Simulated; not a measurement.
Consider Pb.

```xyz
4
Lattice="3.5652 2.0584 -2.9110 0.0000 4.1168 2.9110 3.5652 -2.0584 2.9110" Properties=species:S:1:pos:R:3 pbc="T T T"
Pb    0.0000    0.0000    0.0000
Pb    1.7826    1.0292    2.9110
Pb    3.5652    0.0000    0.0000
Pb    1.7826    3.0876    0.0000
```

Space group Fm-3m.

All numbers below come from DFT PBE, spin-orbit coupling, plane waves, PAW.

Q: What can the converged valence pseudo-density and electron localisation function tell about the bonding?

A: Pb–Pb (3.57 Å): ρ is about 0.11 e/Å³ halfway; the ELF is about 0.20 at the midpoint (no localised pair shows between them).

Q: Does the calculation give a band gap?

A: It is gapless in this calculation (a metal or semimetal).

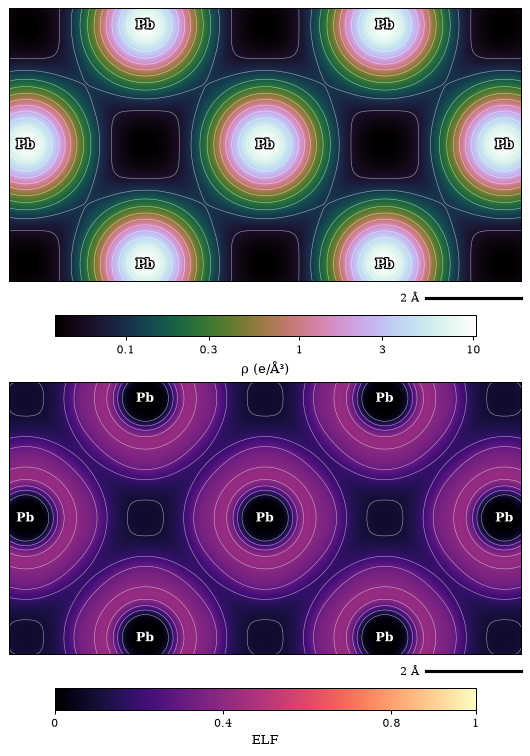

Computed valence pseudo-density and electron localisation function on the (100) plane of the conventional cell, in this order. 

Core electrons are frozen (PAW), and the valence fields are smoothed inside the atomic spheres.

Time and hardware: the PBE single point with spin-orbit coupling behind this took 3.8 s of wall time on 2 threads of Intel Xeon Platinum 8488C (Sapphire Rapids), with a peak memory of 0.48 GiB. The host was shared, and the program was a development build.
